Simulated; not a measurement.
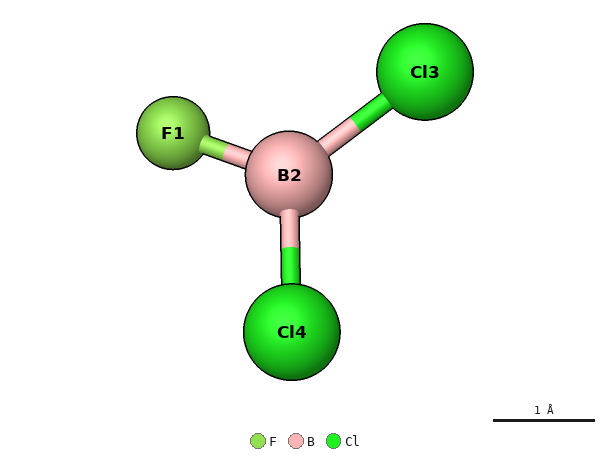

The picture comes from a calculation with the program.

The atoms are numbered. Geometry: atoms displaced at random (about 0.015 Å) from a stationary point of GFN2-xTB.

List the bonds and their lengths.

| bond | length (Å) | order |
| --- | --- | --- |
| F1–B2 | 1.325 | single |
| B2–Cl3 | 1.693 | single |
| B2–Cl4 | 1.729 | single |

Cost: the CCSD(T)/def2-TZVPP run behind this (4 atoms in its input) took 44 s (wall time) on 4 threads (processor not recorded). The program was a development build.
